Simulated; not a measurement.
**BClH3P: interaction energy of a dimer with the counterpoise correction from a Python script**

How strongly do two molecules of BClH3P bind, and how much of that is basis error? The task is the interaction energy of a dimer with the counterpoise correction, for BClH3P. SMILES: PBCl.

Program: an electronic-structure code, driven from Python. Level of theory: Hartree-Fock/def2-SVP. These are calculated values, not measurements.

### 1 Starting point

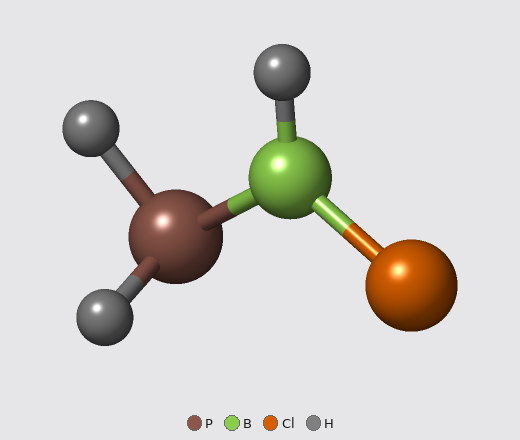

The structure that the script starts from, seen from a chosen angle (phosphorus brown, boron green, chlorine orange, hydrogen grey).

No structure file is read: the coordinates are typed or built in the script.

### 2 Script

dimer_bclh3p.py

```python
"""Interaction energy of two BClH3P molecules, with the counterpoise correction."""

import dft

config = {
    "basis": "def2-SVP",
    "xc": "hf",
}

FIRST = [
    ("P", (-1.0134, -0.307, -0.606)),
    ("B", (0.7656, 0.2177, -0.0774)),
    ("Cl", (2.1381, -1.0112, -0.1198)),
    ("H", (-1.2308, -1.1116, 0.5838)),
    ("H", (-1.6342, 0.8889, -0.0629)),
    ("H", (0.9747, 1.3232, 0.2823)),
]
SECOND = [
    ("P", (4.2417, -3.2588, -1.8659)),
    ("B", (3.1943, -2.3, -3.171)),
    ("Cl", (3.9674, -0.9511, -4.1602)),
    ("H", (4.2918, -2.1371, -0.9442)),
    ("H", (3.0832, -3.8782, -1.2457)),
    ("H", (2.0555, -2.5701, -3.3306)),
]

def energy(atoms, ghosts=()):
    molecule = dft.Crystal.molecule()
    for symbol, xyz in atoms:
        molecule = molecule.atom(symbol, xyz)
    calc = (
        molecule.calculation()
        .basis(gaussian=config["basis"])
        .functional(config["xc"])
    )
    deck = calc.input()
    if ghosts:
        deck = deck.set(dft.key.basis.gaussian.ghost_atoms, [{"symbol": s, "position_ang": list(xyz)} for s, xyz in ghosts])
    return dft.Session.from_dict(deck).plan().execute().report["free_energy_ev"]


def main() -> None:
    # monomers in their own basis and in the basis of the dimer
    both = energy(FIRST + SECOND)
    alone = energy(FIRST) + energy(SECOND)
    ghosted = energy(FIRST, SECOND) + energy(SECOND, FIRST)
    print(f"dimer {both:.6f} eV")
    print(f"interaction, uncorrected   {96.485332 * (both - alone):8.3f} kJ/mol")
    print(f"interaction, counterpoise  {96.485332 * (both - ghosted):8.3f} kJ/mol")
    print(f"basis-set superposition    {96.485332 * (alone - ghosted):8.3f} kJ/mol")


if __name__ == "__main__":
    main()
```

### 3 The calls as engine input

The engine receives this input (first run):

```yaml
crystal:
  periodic: [false, false, false]
  atoms:
    - { symbol: P, position_ang: [-1.0134, -0.307, -0.606] }
    - { symbol: B, position_ang: [0.7656, 0.2177, -0.0774] }
    - { symbol: Cl, position_ang: [2.1381, -1.0112, -0.1198] }
    - { symbol: H, position_ang: [-1.2308, -1.1116, 0.5838] }
    - { symbol: H, position_ang: [-1.6342, 0.8889, -0.0629] }
    - { symbol: H, position_ang: [0.9747, 1.3232, 0.2823] }
    - { symbol: P, position_ang: [4.2417, -3.2588, -1.8659] }
    - { symbol: B, position_ang: [3.1943, -2.3, -3.171] }
    - { symbol: Cl, position_ang: [3.9674, -0.9511, -4.1602] }
    - { symbol: H, position_ang: [4.2918, -2.1371, -0.9442] }
    - { symbol: H, position_ang: [3.0832, -3.8782, -1.2457] }
    - { symbol: H, position_ang: [2.0555, -2.5701, -3.3306] }
basis:
  gaussian:
    orbitals: def2-SVP
hamiltonian:
  xc: hf
```

### 4 Launch

On the command line:

```console
$ python dimer_bclh3p.py
```

The log of the run:

```text
dimer -44975.948484 eV
interaction, uncorrected      9.848 kJ/mol
interaction, counterpoise    14.548 kJ/mol
basis-set superposition       4.700 kJ/mol
```

It took 8.9 s on 1 thread of Intel Xeon Platinum 8488C (Sapphire Rapids), shared host; peak memory 0.34 GiB.

### 5 What changed from run to run

The engine's inputs for some of the other runs:

Run 2, against run 1:

```diff
@@ -10,6 +9,0 @@
-    - { symbol: P, position_ang: [4.2417, -3.2588, -1.8659] }
-    - { symbol: B, position_ang: [3.1943, -2.3, -3.171] }
-    - { symbol: Cl, position_ang: [3.9674, -0.9511, -4.1602] }
-    - { symbol: H, position_ang: [4.2918, -2.1371, -0.9442] }
-    - { symbol: H, position_ang: [3.0832, -3.8782, -1.2457] }
-    - { symbol: H, position_ang: [2.0555, -2.5701, -3.3306] }
```

Run 3, against run 1:

```diff
@@ -4,6 +3,0 @@
-    - { symbol: P, position_ang: [-1.0134, -0.307, -0.606] }
-    - { symbol: B, position_ang: [0.7656, 0.2177, -0.0774] }
-    - { symbol: Cl, position_ang: [2.1381, -1.0112, -0.1198] }
-    - { symbol: H, position_ang: [-1.2308, -1.1116, 0.5838] }
-    - { symbol: H, position_ang: [-1.6342, 0.8889, -0.0629] }
-    - { symbol: H, position_ang: [0.9747, 1.3232, 0.2823] }
```

Run 4, against run 1:

```diff
@@ -10,6 +9,0 @@
-    - { symbol: P, position_ang: [4.2417, -3.2588, -1.8659] }
-    - { symbol: B, position_ang: [3.1943, -2.3, -3.171] }
-    - { symbol: Cl, position_ang: [3.9674, -0.9511, -4.1602] }
-    - { symbol: H, position_ang: [4.2918, -2.1371, -0.9442] }
-    - { symbol: H, position_ang: [3.0832, -3.8782, -1.2457] }
-    - { symbol: H, position_ang: [2.0555, -2.5701, -3.3306] }
@@ -18,0 +13,7 @@
+    ghost_atoms:
+      - { symbol: P, position_ang: [4.2417, -3.2588, -1.8659] }
+      - { symbol: B, position_ang: [3.1943, -2.3, -3.171] }
+      - { symbol: Cl, position_ang: [3.9674, -0.9511, -4.1602] }
+      - { symbol: H, position_ang: [4.2918, -2.1371, -0.9442] }
+      - { symbol: H, position_ang: [3.0832, -3.8782, -1.2457] }
+      - { symbol: H, position_ang: [2.0555, -2.5701, -3.3306] }
```

Lines on the test bed's own set-up are left out of the output.

### 6 The runs side by side

From the records of these 5 runs:

```
run     system  ghost atoms  energy (eV)  SCF cycles  CPU time (s)
  1  B2Cl2H6P2      not set  -44975.9485          12           2.8
  2     BClH3P      not set  -22488.0252          12          0.63
  3     BClH3P      not set  -22488.0253          12          0.67
  4     BClH3P  a list of 6  -22488.0679          12           1.8
  5     BClH3P  a list of 6  -22488.0313          12           1.9
```

Totals carry meaning only in balanced differences at one level of theory.

### 7 What came out

| quantity | value |
| --- | --- |
| interaction energy, uncorrected | 9.848 kJ/mol |
| interaction energy, counterpoise | 14.548 kJ/mol |
| runs compared | 5 |

**Reading.** The pair is unbound at this geometry and level. Uncorrected it is 9.848 kJ/mol, with the counterpoise correction 14.548 kJ/mol; the difference, 4.70 kJ/mol, is the superposition error. The pose is repulsive. Caveats:
- The dimer is a generated trial pose of unrelaxed monomers, not a minimum, so the figure is no binding energy, and the basis set is small.
- This level lacks the dispersion part of the attraction (electrostatics and induction are there), which can decide the sign where the interaction is weak.
